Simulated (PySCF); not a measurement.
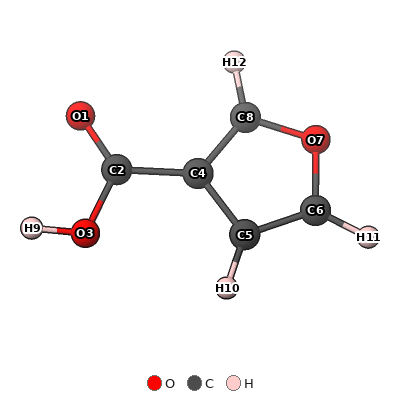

The molecule: C₅H₄O₃ (3-furoic acid), SMILES O=C(O)c1ccoc1.

Kohn-Sham orbital energies near the frontier, PBE0/def2-SVPD, PySCF, at a GFN2-xTB geometry (no frequency check), isolated molecule; empty levels in grey, levels within 0.03 eV side by side.

**Where do the frontier orbitals lie?**

HOMO at −7.22 eV, LUMO at −1.15 eV, 6.07 eV apart.

**On which atoms do HOMO and LUMO mostly sit?**

HOMO: C6 28 %, C8 25 %, C5 15 %. LUMO: C8 23 %, C2 20 %, O1 15 % (Löwdin shares).

**List the levels with the atoms that carry most of them (a dash for levels above zero or within 0.03 eV of another, where shares mean little).**

| orbital | energy (eV) | Löwdin shares |
| --- | --- | --- |
| LUMO+1 | 0.16 | – |
| LUMO | −1.15 | C8 23 %, C2 20 %, O1 15 % |
| HOMO | −7.22 | C6 28 %, C8 25 %, C5 15 % |
| HOMO−1 | −8.31 | O1 70 %, O3 11 %, C2 9 % |
| HOMO−2 | −8.66 | C5 26 %, C4 24 %, O7 21 % |

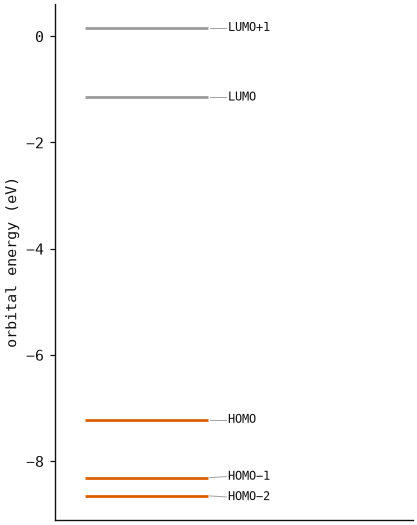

Note: the tight-binding geometry is rougher than a DFT one and adds to the error; one conformer of a flexible molecule; empty levels above zero depend strongly on the basis.

The TDDFT PBE0/def2-SVPD run behind this (12 atoms in its input) took 68 s on one thread of AMD EPYC, with a peak memory of 0.83 GiB. The host was shared with other jobs.
